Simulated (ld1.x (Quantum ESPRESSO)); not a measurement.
# Pseudopotential generation for P: PAW, PBEsol

Aim: build the potential from the settings below, then test how well it stands in for the atom: other configurations, scattering, ghost states and the plane-wave cutoff that it needs.

Method: ld1.x (Quantum ESPRESSO) 7.5, PBEsol, scalar-relativistic.

## (1) The design

Typed settings, in words:

```
element                 : phosphorus (P, Z = 15)
type                    : PAW
frozen core             : [He]
valence charge          : 13
reference configuration : 2s2 2p6 3s2 3p3
partial waves           : 2s (bound): rcut 0.75, rcutus 0.90 bohr; 3s (bound): rcut 0.75, rcutus 0.90 bohr; 2p (bound): rcut 0.75, rcutus 0.85 bohr; 3p (bound): rcut 0.75, rcutus 0.85 bohr; 3d channel at 0.15 Ry: rcut 0.70, rcutus 1.00 bohr
local potential         : all-electron potential smoothed inside 0.85 bohr (lloc = -1)
core correction         : not asked for
augmentation charge     : PSQ, inside the norm-conserving radii
```

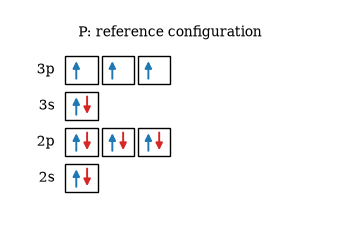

The outer shells as boxes. The arrows follow Hund's rule for the drawing; the calculation itself is spin-unpolarised.

An earlier all-electron run gives the scale for the radii.

All-electron outer shells of the reference configuration (PBEsol, scalar-relativistic, ld1.x):

```tsv
shell	level (eV)	outermost node (bohr)	outermost maximum (bohr)
1s	-2080.27	–	0.07
2s	-173.57	0.14	0.42
2p	-124.33	–	0.36
3s	-13.92	0.66	1.58
3p	-5.48	0.64	1.83
```

## (2) Generation

P.in reads:

```
 &input
   title='P', zed=15., rel=1, dft='PBESOL', iswitch=3,
   config='[Ne] 3s2 3p3 3d-2',
   nld=3, rlderiv=1.10, eminld=-15.0, emaxld=5.0, deld=0.04
 /
 &inputp
   pseudotype=3, lpaw=.true., tm=.true., lloc=-1, rcloc=0.85,
   nlcc=.false.,
   which_augfun='PSQ', rmatch_augfun_nc=.true.,
   file_pseudopw='P.UPF', file_wfcaegen='ae.wfc', file_wfcncgen='nc.wfc', file_beta='beta', file_chi='chi', file_wfcusgen='us.wfc'
 /
5
2S  1  0   2.00   0.00  0.75  0.90  0.0
3S  2  0   2.00   0.00  0.75  0.90  0.0
2P  2  1   6.00   0.00  0.75  0.85  0.0
3P  3  1   3.00   0.00  0.75  0.85  0.0
3D  3  2  -2.00   0.15  0.70  1.00  0.0
 &test
   configts(1)='2s2 2p6 3s2 3p3'
 /
```

Command:

```console
$ ld1.x < P.in > P.out
```

What the program wrote to P.out (without the banner and most projector matrices):

```text
     Program LD1 v.7.5

     !!!!!!!!!!!!!!!!!!! WARNING !!!!!!!!!!!!!!!!!!!!!!!
     Message from routine ld1_readin:
     US requires at least two energies per channel 3D
     !!!!!!!!!!!!!!!!!!!!!!!!!!!!!!!!!!!!!!!!!!!!!!!!!!!
     --------------------------- All-electron run ----------------------------

     P
     scalar relativistic calculation

     atomic number is 15.00
     dft =PBESOL   lsd =0 sic =0 latt =0  beta=0.20 tr2=1.0E-14
     Exchange-correlation= PBESOL
                           (   1   4  10   8   0   0   0)
     mesh =1147 r(mesh) = 101.18493 a.u. xmin = -7.00 dx = 0.01250
     1 Ry =  13.60569312 eV, c = 137.03599908

     n l     nl                  e(Ry)          e(Ha)          e(eV)
     1 0     1S 1( 2.00)      -152.8972       -76.4486     -2080.2726
     2 0     2S 1( 2.00)       -12.7571        -6.3785      -173.5690
     2 1     2P 1( 6.00)        -9.1382        -4.5691      -124.3309
     3 0     3S 1( 2.00)        -1.0229        -0.5114       -13.9170
     3 1     3P 1( 3.00)        -0.4027        -0.2014        -5.4796

     final scf error:  1.2E-15 reached in  22 iterations

     Etot =    -682.627528 Ry,    -341.313764 Ha,   -9287.620662 eV

     Ekin =     684.620664 Ry,     342.310332 Ha,    9314.738661 eV
     Encl =   -1629.358797 Ry,    -814.679399 Ha,  -22168.555779 eV
     Eh   =     306.879675 Ry,     153.439837 Ha,    4175.310678 eV
     Exc  =     -44.769070 Ry,     -22.384535 Ha,    -609.114222 eV

     normalization and overlap integrals

     s(1S/1S) =  1.000000  <r> =   0.1037  <r2> =    0.0145  r(max) =   0.0675
     s(2S/2S) =  1.000000  <r> =   0.5205  <r2> =    0.3231  r(max) =   0.4187
     s(2P/2P) =  1.000000  <r> =   0.4857  <r2> =    0.2962  r(max) =   0.3559
     s(3S/3S) =  1.000000  <r> =   1.8976  <r2> =    4.1944  r(max) =   1.5753
     s(3P/3P) =  1.000000  <r> =   2.3706  <r2> =    6.7667  r(max) =   1.8302

     ------------------------ End of All-electron run ------------------------

     --------------------- Generating PAW atomic setup --------------------

      Generating local potential from pseudized AE potential:
      Matching radius rcloc =   0.8500

      Local pseudo, rcloc= 0.854 Estimated cut-off energy=    32.94 Ry

      Computing core charge for PAW:

       r > 0.14 : true rho core
       r < 0.14 : rho core = a sin(br)/r    a=  86.42  b=  17.22

      Integrated core pseudo-charge :   1.18
      Wfc-us  2S rcutus= 0.898  Estimated cut-off energy=    65.89 Ry
      Wfc-us  3S rcutus= 0.898  Estimated cut-off energy=   137.96 Ry
      Wfc-us  2P rcutus= 0.854  Estimated cut-off energy=   113.43 Ry
      Wfc-us  3P rcutus= 0.854  Estimated cut-off energy=   218.20 Ry
      Wfc-us  3D rcutus= 0.992  Estimated cut-off energy=   106.50 Ry

     Required augmentation: PSQ   radius:    1.000000

     Q pseudized with Bessel functions
     Expected ecutrho=     867.8744 due to l1=  1   l2=  2

     Estimated PAW energy = -268.104371 Ryd

     The PAW screened D coefficients
    -0.98602     1.78743     0.00000     0.00000     0.00000
     1.78743     0.33824     0.00000     0.00000     0.00000
     0.00000     0.00000    -8.92343    -1.84272     0.00000
     0.00000     0.00000    -1.84272    -1.82992     0.00000
     0.00000     0.00000     0.00000     0.00000    -0.12900

     The PAW descreened D coefficients (US)
    -0.63886    -1.69429     0.00000     0.00000     0.00000
    -1.69429    -2.55699     0.00000     0.00000     0.00000
     0.00000     0.00000     1.53063    -1.73617     0.00000
     0.00000     0.00000    -1.73617    -3.16841     0.00000
     0.00000     0.00000     0.00000     0.00000    -0.08026

     ------------------- End of pseudopotential generation -------------------

     [... the all-electron block is printed once more ...]


     Computing logarithmic derivative in   1.10320
     Computing logarithmic derivative in   1.10320
     Computing the partial wave expansion
     R is outside the sphere for l=    0 j= 0.00
     R is outside the sphere for l=    0 j= 0.00
     R is outside the sphere for l=    1 j= 0.00
     R is outside the sphere for l=    1 j= 0.00
     R is outside the sphere for l=    2 j= 0.00

     ---------------------- Testing the pseudopotential ----------------------

     P
     scalar relativistic calculation

     atomic number is 15.00   valence charge is 13.00
     dft = SLA  PW   PSX  PSC   lsd =0 sic =0 latt =0  beta=0.20 tr2=1.0E-14
     mesh =1147 r(mesh) = 101.18493 xmin = -7.00 dx = 0.01250

     n l     nl             e AE (Ry)        e PS (Ry)    De AE-PS (Ry)
     1 0     2S   1( 2.00)      -12.75708      -12.75626       -0.00082
     2 1     2P   1( 6.00)       -9.13816       -9.13732       -0.00083
     2 0     3S   1( 2.00)       -1.02288       -1.02281       -0.00007
     3 1     3P   1( 3.00)       -0.40274       -0.40271       -0.00004

     eps = 2.3E-15  iter = 17

     Etot =    -682.627528 Ry,    -341.313764 Ha,   -9287.620662 eV
     Etotps =  -268.104228 Ry,    -134.052114 Ha,   -3647.743849 eV

     Ekin =     257.598194 Ry,     128.799097 Ha,    3504.801973 eV
     Encl =    -655.590113 Ry,    -327.795057 Ha,   -8919.757893 eV
     Ehrt =     174.657700 Ry,      87.328850 Ha,    2376.339064 eV
     Ecxc =     -44.770008 Ry,     -22.385004 Ha,    -609.126993 eV

     ---------------------- End of pseudopotential test ----------------------
```

Wall time 1.1 s (1 thread of Neoverse-V1, shared host). This counts the later configuration tests of the new file too.

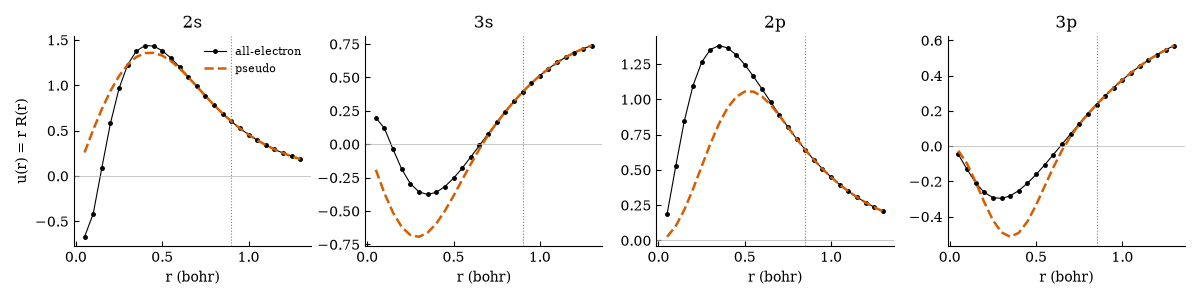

All-electron and pseudo partial waves (2s, 3s, 2p, 3p), with the matching radii dotted. The curves join 26 sampled radii.

## (3) Transferability test

P.test.in reads:

```
 &input
   title='P', zed=15., rel=1, dft='PBESOL', iswitch=2,
   config='[Ne] 3s2 3p3 3d-2'
 /
 &test
   file_pseudo='P.UPF', nconf=8,
   configts(1)='2s2 2p6 3s2 3p3',
   configts(2)='2s2 2p6 3s2 3p2',
   configts(3)='2s2 2p6 3s2 3p1',
   configts(4)='2s2 2p6 3s2 3p0',
   configts(5)='2s2 2p6 3s2 3p2.5',
   configts(6)='2s1 2p6 3s2 3p3',
   configts(7)='2s2 2p6 3s1 3p3',
   configts(8)='2s2 2p6 3s1 3p0'
 /
```

Command:

```console
$ ld1.x < P.test.in > P.test.out
```

P.test.out, the pseudopotential blocks:

```text
     ---------------------- Testing the pseudopotential ----------------------

     P
     scalar relativistic calculation

     atomic number is 15.00   valence charge is 13.00
     dft =SLA  PW   PSX  PSC   lsd =0 sic =0 latt =0  beta=0.20 tr2=1.0E-14
     mesh =1147 r(mesh) = 101.18493 xmin = -7.00 dx = 0.01250

     n l     nl             e AE (Ry)        e PS (Ry)    De AE-PS (Ry)
     1 0     2S   1( 2.00)      -12.75708      -12.75626       -0.00082
     2 1     2P   1( 6.00)       -9.13816       -9.13732       -0.00083
     2 0     3S   1( 2.00)       -1.02288       -1.02281       -0.00007
     3 1     3P   1( 3.00)       -0.40274       -0.40271       -0.00004

     eps = 9.3E-15  iter = 14

     Etot =    -682.627529 Ry,    -341.313765 Ha,   -9287.620682 eV
     Etotps =  -268.104226 Ry,    -134.052113 Ha,   -3647.743825 eV

     Ekin =     257.598198 Ry,     128.799099 Ha,    3504.802036 eV
     Encl =    -655.590115 Ry,    -327.795057 Ha,   -8919.757917 eV
     Ehrt =     174.657699 Ry,      87.328849 Ha,    2376.339050 eV
     Ecxc =     -44.770008 Ry,     -22.385004 Ha,    -609.126993 eV

     ---------------------- End of pseudopotential test ----------------------

     ---------------------- Testing the pseudopotential ----------------------

     P
     [...]
     n l     nl             e AE (Ry)        e PS (Ry)    De AE-PS (Ry)
     1 0     2S   1( 2.00)      -13.53773      -13.55322        0.01549  !
     2 1     2P   1( 6.00)       -9.92029       -9.93593        0.01564  !
     2 0     3S   1( 2.00)       -1.70722       -1.70899        0.00176
     3 1     3P   1( 2.00)       -1.04225       -1.04294        0.00070

     eps = 8.1E-15  iter = 10

     Etot =    -681.914725 Ry,    -340.957363 Ha,   -9277.922487 eV
     Etotps =  -267.391181 Ry,    -133.695591 Ha,   -3638.042355 eV
     dEtot_ae =       0.712804 Ry
     dEtot_ps =       0.713045 Ry,   Delta E=      -0.000241 Ry

     [...]
     ---------------------- End of pseudopotential test ----------------------

     ---------------------- Testing the pseudopotential ----------------------

     P
     [...]
     n l     nl             e AE (Ry)        e PS (Ry)    De AE-PS (Ry)
     1 0     2S   1( 2.00)      -14.48530      -14.58729        0.10199  !
     2 1     2P   1( 6.00)      -10.87084      -10.97356        0.10272  !
     2 0     3S   1( 2.00)       -2.49135       -2.50417        0.01282  !
     3 1     3P   1( 1.00)       -1.78162       -1.78891        0.00728  !

     eps = 6.0E-15  iter = 15

     Etot =    -680.510043 Ry,    -340.255022 Ha,   -9258.810817 eV
     Etotps =  -265.983757 Ry,    -132.991879 Ha,   -3618.893378 eV
     dEtot_ae =       2.117486 Ry
     dEtot_ps =       2.120469 Ry,   Delta E=      -0.002983 Ry

     [...]
     ---------------------- End of pseudopotential test ----------------------
```

5 tests gave no usable energy difference (2s2 2p6 3s2 3p0; 2s2 2p6 3s2 3p2.5; 2s1 2p6 3s2 3p3; 2s2 2p6 3s1 3p3; others); the test run stopped with "negative norm?".

Excitation and ionisation energies from 2s2 2p6 3s2 3p3, with the error of the potential.

```csv
valence configuration,charge,ΔE all-electron (eV),error AE − PS (meV)
2s2 2p6 3s2 3p2,+1,9.698,-3.3
2s2 2p6 3s2 3p1,+2,28.810,-41
```

## (4) Scattering by logarithmic derivatives

Taken from the files of the generation run. The phase is arctan(r·u′/u) with u = r·R, unwrapped, with energies in Ry. A pole is an energy at which the radial function vanishes at the test radius. The pseudo phase is shifted by a multiple of π to meet the all-electron one at the reference energy. Levels narrower than the energy grid can be missing from the poles. Left out: s, where the overlap operator is not positive , so their phases aren't trusted. The last column is the largest difference on the grid between −1 and +1 Ry.

| channel | radius (bohr) | reference (Ry) | poles AE | poles PS | window around the reference with phases within 0.05 rad (Ry) | largest difference near zero (rad) |
| --- | --- | --- | --- | --- | --- | --- |
| p | 1.10 | -0.40 | -8.45 | -8.44 | the whole range | 0.000 |
| d | 1.10 | 0.15 | none | none | the whole range | 0.000 |

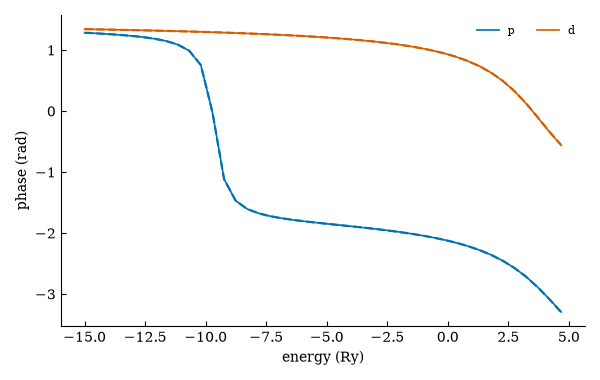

All-electron (solid) and pseudo (dashed) phases against energy.

## (5) Cutoff and ghost test in a Bessel basis

A separate test, outside the generator: the pseudo-atom's Hamiltonian at the reference potential is diagonalised in spherical Bessel functions j_l(qr) that vanish at 20 bohr, with q² up to the cutoff.

No cutoffs are read. The overlap operator is not positive in s (lowest eigenvalue -130.991), so the test is not defined there. The ghost test is not conclusive.

## (6) Outcome

```
                                                quantity                                            value
                                                 cutoffs                                   not determined
                                            bound ghosts                                   not determined
                       largest miss of a reference level                                      11 meV (2p)
                            largest test error (AE − PS)  -41 meV, for 2s2 2p6 3s2 3p1 (5 tests unsolved)
largest phase difference near zero energy, channels read                                        0.000 rad
         lowest eigenvalue of the overlap (Bessel basis)                                     -130.991 (s)
               density cutoff estimated by the generator                                           868 Ry
```

**Reading.** The overlap operator is not positive definite in s, so a plane-wave run would break down once the basis is large enough. By total energies transferability is fair where solved: the largest error is 41 meV on 28.8 eV, for 2s2 2p6 3s2 3p1. The test run broke off, so later configurations gave nothing; the verdict rests on few tests. No cutoffs are read. Ghosts could not be judged. Near zero energy the phases of the channels with partial waves that could be evaluated agree within 0.001 rad. These are tests on the free atom; a crystal test is still owed.
